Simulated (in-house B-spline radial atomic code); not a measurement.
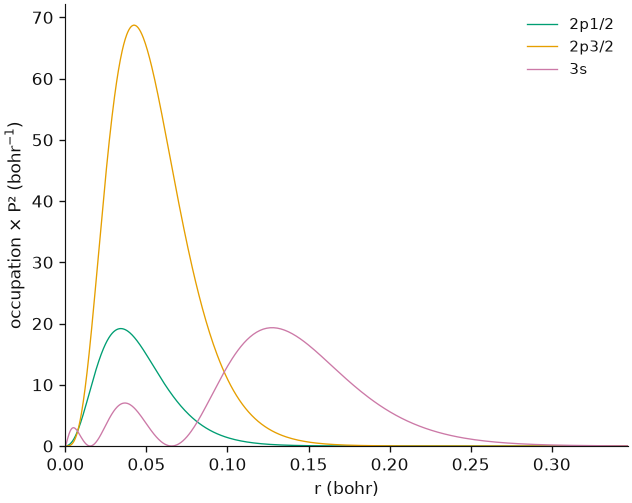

The neptunium ion Np⁸²⁺ in the configuration [He] 2s2 2p5 3s2 (2p1/2: 1, 2p3/2: 4). Theory: Dirac-Hartree-Fock, average of configuration, Fermi nucleus, basis-set limit (computed with an in-house B-spline radial code).

```
Z = 93
electrons = 11.0
configuration = 1s2 2s2 2p-1 2p+4 3s2
hamiltonian = dirac
method = hf
spin_polarised = False
nucleus = fermi
rms_radius = 5.743554869145866
mass_number = 237
atomic_mass = 237.04817164
speed_of_light = 137.035999084
```

The plot shows the radial probability densities P² (large components) of 2p3/2, 3s and 2p1/2, each times its occupation.

What does the plot show?

2p1/2: outer maximum at 0.0336 bohr, ⟨r⟩ = 0.0441 bohr, 0 nodes, eigenvalue −30.17 keV; 2p3/2: outer maximum at 0.0424 bohr, ⟨r⟩ = 0.0540 bohr, 0 nodes, eigenvalue −25.93 keV; 3s: outer maximum at 0.128 bohr, ⟨r⟩ = 0.133 bohr, 2 nodes, eigenvalue −12.59 keV.

Cost: the calculation behind this took 0.22 s on one thread (processor not recorded).
